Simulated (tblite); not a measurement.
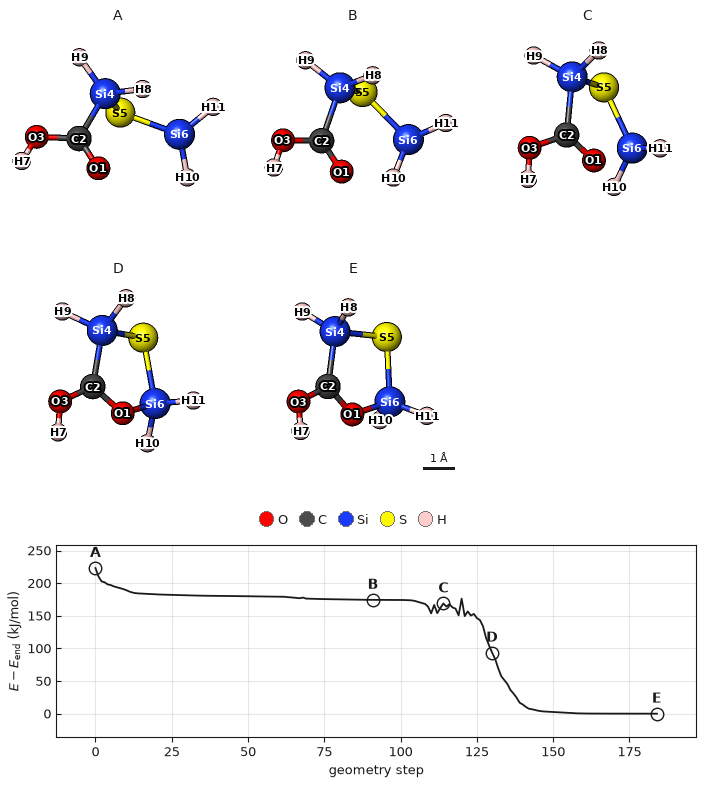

Frames of a relaxation of CH$_{5}$O$_{2}$SSi$_{2}$ (multiplicity 2), marked on the history of the run. Style: ball-and-stick. Shown at a tilt.

Computed with GFN2-xTB geometry optimisation, gas phase in tblite. 

Describe the path.

Answer. The energy falls by 223.1 kJ/mol in 184 geometry steps. H11 moves most after the best rigid fit: 2.34 Å. Largest moves by element: H 2.34 Å, O 1.64 Å, S 1.52 Å, Si 1.20 Å, C 0.66 Å. Near-neighbour distances that change, for instance: O1–Si6 4.346 → 1.645 Å, C2–Si6 4.312 → 2.624 Å, O1–C2 1.259 → 1.345 Å, S5–Si6 2.071 → 2.130 Å. New bonds form, among them: O1–Si6 (4.35 → 1.64 Å). Bond angles that change, for instance: Si4–S5–Si6 109.8° → 95.6°, C2–Si4–H8 104.6° → 115.6°, S5–Si6–H10 120.4° → 111.7°. Groups turn about Si4–S5 by about 100°, C2–Si4 by about 85°. The run took 1.1 s on 1 thread of Arm Neoverse V2 (shared host). From step 0 to 91: H10 moves most (1.14 Å), energy −48.7 kJ/mol. From step 91 to 114: H11 moves most (1.38 Å), energy −5.55 kJ/mol. From step 114 to 130: S5 moves most (0.39 Å), energy −75.5 kJ/mol. From step 130 to 184: H atoms move most (0.88 Å), energy −93.4 kJ/mol.

| step | E − E(0), kJ/mol |
| --- | --- |
| 0 | 0.00 |
| 1 | -13.07 |
| 2 | -20.46 |
| 3 | -21.82 |
| 4 | -25.09 |
| 5 | -26.06 |
| 6 | -28.10 |
| 7 | -29.45 |
| 8 | -30.94 |
| 9 | -32.08 |
| 10 | -33.72 |
| 19 | -40.02 |
| 28 | -41.69 |
| 37 | -42.53 |
| 47 | -43.03 |
| 56 | -43.55 |
| 65 | -45.39 |
| 74 | -47.51 |
| 83 | -48.28 |
| 92 | -48.75 |
| 102 | -49.11 |
| 111 | -56.60 |
| 120 | -46.88 |
| 129 | -118.67 |
| 138 | -198.62 |
| 147 | -219.79 |
| 157 | -222.46 |
| 166 | -223.05 |
| 175 | -223.11 |
| 184 | -223.14 |
